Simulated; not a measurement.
Single-point calculation of SiC (part 1 of 2)

The run: single-point calculation of SiC (slab, 8 atoms in the cell). Method and program: DFT, PBE, all-electron LAPW, scalar-relativistic, no spin polarisation.

Figures and captions count atoms from 1; the log counts them from 0 in places.

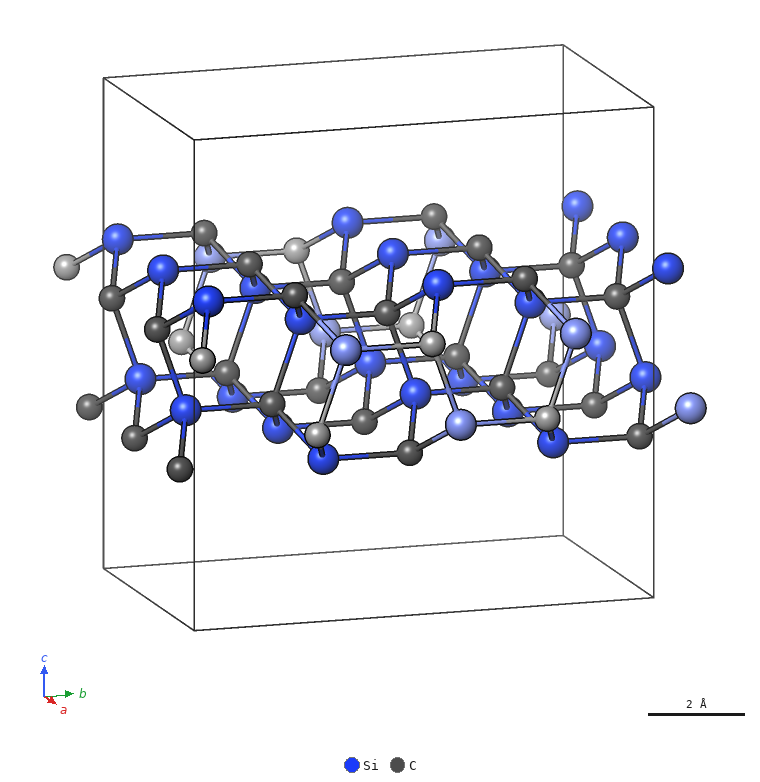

*The structure as given in the input (ball-and-stick view of the 2 × 2 repeat of the cell, with the vacuum cut short, seen slightly off an axis; neighbours outside the cell are drawn fainter).*

Input file:
```yaml
crystal:
  lattice:
    - [3.0919181385, 0.0, 0.0]
    - [0.0, 5.0742764952, 0.0]
    - [0.0, 0.0, 19.5702]
  atoms:
    - { symbol: Si, position: [0.0, 0.562081871, 0.4087837747] }
    - { symbol: C, position: [0.0, 0.937918129, 0.4087837747] }
    - { symbol: Si, position: [0.5, 0.062081871, 0.4543918876] }
    - { symbol: C, position: [0.5, 0.437918129, 0.4543918876] }
    - { symbol: Si, position: [0.5, 0.562081871, 0.5456081124] }
    - { symbol: C, position: [0.5, 0.937918129, 0.5456081124] }
    - { symbol: Si, position: [0.0, 0.062081871, 0.5912162253] }
    - { symbol: C, position: [0.0, 0.437918129, 0.5912162253] }
kpoints:
  mp_grid: { grid: [8, 5, 1] }
scf:
  occupations: { method: fermi_dirac, width: 0.02 }
hamiltonian:
  xc: pbe
  pseudopotentials: { kind: all_electron, lapw: { basis_error: 0.001 } }
output:
  forces: true
  stress: true
  eigenvalues: true
  populations: true
  dos: { projected: true, de: 0.2, e_range: [-14, 8] }
efield:
  axis: 3
  amplitude: 0
  dipole_correction: true
```

Machine: 3 threads of Intel Xeon (Granite Rapids), 64 GiB of memory available, shared host.

Launched with:
```bash
dft run input.yaml --threads 3 --pin off --max-ram 8192MiB --backend cpu --events-out ev --progress --plain --runs-dir out
```

What the program printed:
```
Si: projections on atomic orbitals take those of the free atom 1s2 2s2 2p6 3s2 3p2, of charge +0.00 (hamiltonian.pseudopotentials.projection_atoms)
C: projections on atomic orbitals take those of the free atom 1s2 2s2 2p2, of charge +0.00 (hamiltonian.pseudopotentials.projection_atoms)
LAPW: plane waves up to 9.534 Å⁻¹, error target 1.0e-3 eV per atom; small_component_spin mean_spin; C in spheres of 0.889 Å, 6 of its electrons in bands, Dirac shells []; Si in spheres of 1.004 Å, 12 of its electrons in bands, Dirac shells [] (how accurate: hamiltonian.pseudopotentials.lapw.basis_error, Limitations)
Engine: dft, x86_64-unknown-linux-gnu
Pseudopotentials: kind: all_electron
Pseudopotential: Si, LAPW, valence charge 12, lapw/all_electron/scalar/gaussian/Si, Koelling and Harmon's equation, gaussian nucleus
Pseudopotential: C, LAPW, valence charge 6, lapw/all_electron/scalar/gaussian/C, Koelling and Harmon's equation, gaussian nucleus
Functional definition: PBE
  parameter kappa = 0.804
  parameter beta = 0.06672455060314922
  exchange = pbe_x(kappa = kappa, mu = beta*pi^2/3)
  correlation = pbe_c(beta = beta)
Crystal: 8 atoms, lattice volume = 307.042 Å³
Basis set: ecut = 346.31774531300573 eV, 4453 PW (Γ), exchange–correlation at level 2
Bands: 44, of which v1, the nominal top of the filled ones, is band 36 counted from 1 (35 counted from 0)
Symmetry: 2 space group operations
k-points: 15 of 40 (time reversal used)
Non-local potential: Si, projectors of the file, none
Non-local potential: C, projectors of the file, none
Initial density: superposition of atomic densities (neutral atoms: chi_scale 0, normalization atom)
Initial wavefunctions: plane waves of lowest kinetic energy (no species holds an atomic orbital)
Functional: x = pbe(κ = 0.804, μ = 0.2195149727645171), c = pbe(β = 0.06672455060314922)
iter 1 solved again at ethr=4.15e-2 eV; its pass at ethr=1.00e-1 eV (dr2=2.99e1 eV) is discarded
SCF iter   1: F=—  HF=-35721.336899 eV  |F-HF|=—  |Δ(HF+E_count)|=         —  Δρ=7.59e-2  dr2=2.98e1  ethr=4.15e-2  p=-0.000 e·Å  D=-1.45e-15 V/Å  ΔV_dip=0.00 eV  dr2_dipole=7.63e-9  V_vac-E_F(+/−)=7.90/7.90 eV  ⟨swp⟩=2.1  Hψ=4432  notcnv=0
efield: sawtooth ramp at fractional position 0.9500 (placed from the atoms, in the widest stretch of the axis that holds none; the zero of the levels goes with the place), width 0.1000; the density the first Hamiltonian is built on has a dipole p = 0.000 e·Å; the dipole correction subtracts the counter field D = 5.18e-14 V/Å, which shifts the + side's vacuum level by -0.00 eV against the − side's; the planar-averaged density in the ramp window peaks in size at 8.9e-7 e/Å³
preconditioner: auto → Resta (q_TF=auto, 2.142 Å⁻¹)  ε∞=2.1  [insulator: Δε(μ)=2.736 eV  Ē_g=11.432 eV  σ=0.020 eV  W_gap=1.00  n_scr=44 (ndim 8)  ℏωp=12.0 eV  f_vac=0.631  D(μ)=0.00/eV (n_scr^D=0)  ε∞_Penn≈2.1  vacuum switching on, ρ_ref=9.5e-3 e/Å³]
SCF iter   2: F=—  HF=-35713.521079 eV  |F-HF|=—  |Δ(HF+E_count)|=    7.82e0  Δρ=3.55e-2  dr2=7.04e0  ethr=4.14e-2  p=0.000 e·Å  D=2.46e-5 V/Å  ΔV_dip=-0.00 eV  dr2_dipole=1.23e-7  V_vac-E_F(+/−)=4.93/4.93 eV  ⟨swp⟩=3.5  Hψ=2114  notcnv=0
preconditioner: auto → LDOS  [insulator: Δε(μ)=0.140 eV  Ē_g=9.816 eV  σ=0.020 eV  W_gap=0.94  n_scr=44 (ndim 8)  ℏωp=12.0 eV  f_vac=0.636  D(μ)=0.50/eV (n_scr^D=2)  ε∞_Penn≈2.5  β→1.0]
SCF iter   3: F=—  HF=-35712.404640 eV  |F-HF|=—  |Δ(HF+E_count)|=    1.12e0  Δρ=9.83e-3  dr2=7.06e-1  ethr=9.77e-3  p=0.000 e·Å  D=6.14e-6 V/Å  ΔV_dip=-0.00 eV  dr2_dipole=1.44e-9  V_vac-E_F(+/−)=5.46/5.46 eV  ⟨swp⟩=3.0  Hψ=1934  notcnv=0
iter 4 solved again at ethr=6.10e-5 eV; its pass at ethr=9.81e-4 eV (dr2=4.40e-2 eV) is discarded
SCF iter   4: F=—  HF=-35712.300560 eV  |F-HF|=—  |Δ(HF+E_count)|=         —  Δρ=2.88e-3  dr2=4.42e-2  ethr=6.10e-5  p=-0.000 e·Å  D=-4.72e-6 V/Å  ΔV_dip=0.00 eV  dr2_dipole=4.70e-9  V_vac-E_F(+/−)=4.88/4.88 eV  ⟨swp⟩=2.9  Hψ=3598  notcnv=0
the basis was enlarged: its passes take 2.7 MiB over the memory plan, 3 of 3 planned eigensolver slots
SCF iter   5: F=—  HF=-35712.293898 eV  |F-HF|=—  |Δ(HF+E_count)|=   6.66e-3  Δρ=9.09e-4  dr2=2.81e-3  ethr=6.10e-5  p=-0.000 e·Å  D=-2.61e-7 V/Å  ΔV_dip=0.00 eV  dr2_dipole=2.11e-10  V_vac-E_F(+/−)=4.87/4.87 eV  ⟨swp⟩=3.1  Hψ=2025  notcnv=0
SCF iter   6: F=—  HF=-35712.293941 eV  |F-HF|=—  |Δ(HF+E_count)|=   4.33e-5  Δρ=2.87e-4  dr2=3.96e-4  ethr=3.90e-6  p=-0.000 e·Å  D=-6.82e-7 V/Å  ΔV_dip=0.00 eV  dr2_dipole=2.91e-11  V_vac-E_F(+/−)=4.85/4.85 eV  ⟨swp⟩=3.1  Hψ=1859  notcnv=0
SCF iter   7: F=—  HF=-35712.293974 eV  |F-HF|=—  |Δ(HF+E_count)|=   3.26e-5  Δρ=5.20e-5  dr2=9.55e-6  ethr=5.50e-7  p=-0.000 e·Å  D=-3.86e-8 V/Å  ΔV_dip=0.00 eV  dr2_dipole=9.12e-13  V_vac-E_F(+/−)=4.86/4.86 eV  ⟨swp⟩=3.0  Hψ=1793  notcnv=0
SCF iter   8: F=—  HF=-35712.293982 eV  |F-HF|=—  |Δ(HF+E_count)|=   8.09e-6  Δρ=1.26e-5  dr2=9.40e-7  ethr=1.33e-8  p=-0.000 e·Å  D=-5.92e-8 V/Å  ΔV_dip=0.00 eV  dr2_dipole=1.14e-13  V_vac-E_F(+/−)=4.86/4.86 eV  ⟨swp⟩=3.0  Hψ=1889  notcnv=0
SCF iter   9: F=-35712.293982 eV  HF=-35712.293982 eV  |F-HF|=6.52e-8  |Δ(HF+E_count)|=   4.15e-7  Δρ=3.38e-6  dr2=4.17e-8  ethr=1.31e-9  p=0.000 e·Å  D=2.29e-8 V/Å  ΔV_dip=-0.00 eV  dr2_dipole=9.10e-14  V_vac-E_F(+/−)=4.86/4.86 eV  ⟨swp⟩=3.0  Hψ=1884  notcnv=0
SCF 1 converged in 9 iterations: F = -35712.293982 eV  dr2 = 4.17e-8
```

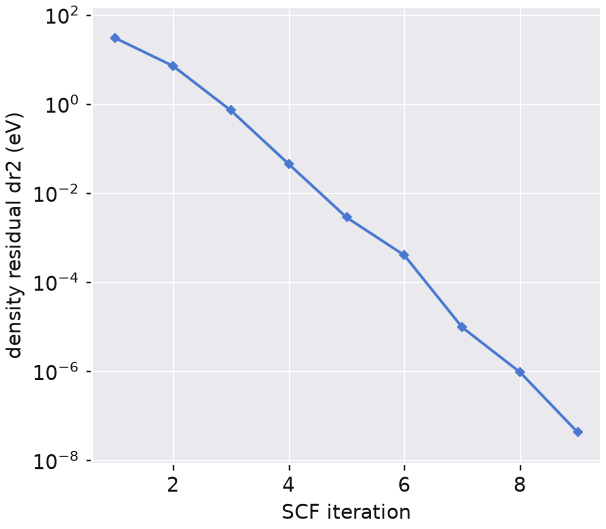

*Convergence of the self-consistent field: density residual dr2 against the SCF iteration.*

The residual falls at every step.

```
SCF converged after 9 iterations
Free energy (F): -35712.293982 eV
Harris-Foulkes:  -35712.293982 eV  (|F-HF|=6.52e-8)
Internal energy: -35712.293642 eV  (E = F + TS)
E sigma→0 (E₀):  -35712.293812 eV
Entropy (-TS):   -0.000341 eV (-0.043 meV/atom)
Fermi energy:    -0.449355 eV
Dipole field:    D = 0.000000 V/Å  (p = 0.000000 e·Å, saw-weighted, corrected)
Work function:   Φ+ = 4.8560 eV   Φ− = 4.8560 eV
Levels:          The Fermi level and band energies are counted from a zero that moves with the ramp; work functions are not
--- Per-component energies (eV) ---
  E_band       = -5575.041384
  E_kinetic    = 35773.628045
  E_xc         = -2859.287486
  E_efield     = 0.000000  (sawtooth field / dipole correction)
  E_electrostatic = -68626.634201  (all electrons and nuclei)
  E_smearing   = -0.000341  (= −TS)
  E_closure    = 0.000000  (closes the sum)
  E_atoms      = -35657.958827  (free atoms, spherical and without spin; not in F)
  Σ components = -35712.293982   (vs F -35712.293982, Δ=0.00e0)
  Basis errors (estimates in eV, not in F): energy 5.6e-4 per atom: plane waves 5.1e-4 (3.3e-4 summed), levels above the bands 6.6e-129, relativity 2.3e-8, radial functions 4.1e-5, core shells 7.2e-13; eigenvalues (radial functions only) 2.1e-6; not estimated: angular momenta, meshes, grids; target (lapw.basis_error) 1.0e-3; muffin-tin radii C 0.889 Å, Si 1.004 Å
--- Forces (eV/Å), atoms counted from 1 ---
  atom   1  Si     0.00000000     2.32973258     1.96848303
  atom   2  C     -0.00000000    -1.38547923     1.28720804
  atom   3  Si    -0.00000000    -0.33997783    -2.35568245
  atom   4  C     -0.00000000    -0.60424504    -1.48748228
  atom   5  Si    -0.00000000    -0.33997678     2.35568209
  atom   6  C     -0.00000000    -0.60424239     1.48748243
  atom   7  Si     0.00000000     2.32973311    -1.96848353
  atom   8  C     -0.00000000    -1.38548205    -1.28720782
  max |Σ_I F_I| component: 6.24e-5 eV/Å
--- Stress (GPa, compression-positive) ---
        0.323099      -0.000000      -0.000000
       -0.000000      -4.080072      -0.000000
       -0.000000      -0.000000      -2.484573
  P = ⅓ Tr σ = -2.0805 GPa (-20.805 kbar)
--- Band table (eV; the first three rows and the last of 15) ---
  k-point 0: bands = ["-265.2624", "-265.2624", "-264.9080", "-264.9080", "-134.8231", "-134.8230", "-134.1256", "-134.1255", "-90.9560", "-90.9560", "-90.8390", "-90.8390", "-90.8097", "-90.8097", "-90.1856", "-90.1854", "-90.1654", "-90.1654", "-90.1595", "-90.1594", "-15.6551", "-13.8218", "-12.0782", "-10.6805", "-8.8679", "-8.4347", "-6.3826", "-5.2548", "-3.7604", "-3.7394", "-2.7216", "-1.9680", "-1.8406", "-1.4364", "-0.7349", "-0.5466", "-0.1745", "1.2634", "2.8800", "3.5952", "3.9462", "4.0709", "4.7536", "5.1709"]
  k-point 1: bands = ["-265.2624", "-265.2624", "-264.9080", "-264.9080", "-134.8231", "-134.8230", "-134.1256", "-134.1255", "-90.9560", "-90.9560", "-90.8390", "-90.8390", "-90.8097", "-90.8097", "-90.1856", "-90.1854", "-90.1654", "-90.1654", "-90.1595", "-90.1594", "-15.4702", "-13.7382", "-12.6606", "-11.1904", "-8.2613", "-7.9276", "-5.8743", "-5.6245", "-3.6074", "-3.3996", "-2.6864", "-2.4845", "-1.7656", "-1.6065", "-0.9292", "-0.8387", "-0.0802", "1.0251", "2.9608", "3.3613", "3.9200", "4.2702", "4.7275", "5.1546"]
```

The run behind this (8 atoms in its input) took 34 s on 3 threads of Intel Xeon 6975P-C (Granite Rapids). The machine was shared, so the time is rough. The program was a development build.
